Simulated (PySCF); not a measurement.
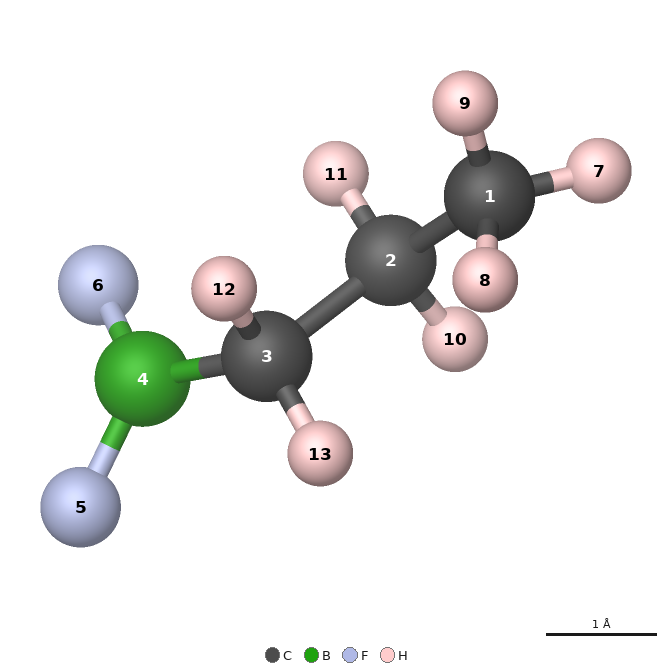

Numbered structure. Geometry: a frame of a GFN2-xTB molecular-dynamics simulation, not a minimum.

What are the angles C1–C2–C3, C1–C2–H10, C1–C2–H11, C2–C1–H7, C2–C1–H8, C2–C3–H13, C3–C2–H11, C3–B4–F5, C3–B4–F6, B4–C3–H12, B4–C3–H13, F5–B4–F6?

```csv
angle,degrees
C1–C2–C3,112.9
C1–C2–H10,105.7
C1–C2–H11,110.8
C2–C1–H7,116.4
C2–C1–H8,103.3
C2–C3–H13,107.2
C3–C2–H11,105.7
C3–B4–F5,117.6
C3–B4–F6,126.5
B4–C3–H12,106.7
B4–C3–H13,120.3
F5–B4–F6,115.5
```

Cost: the PBE0/pcSseg-1 NMR shielding run behind this (13 atoms in its input) took 30 s (wall time) on one thread (processor not recorded).
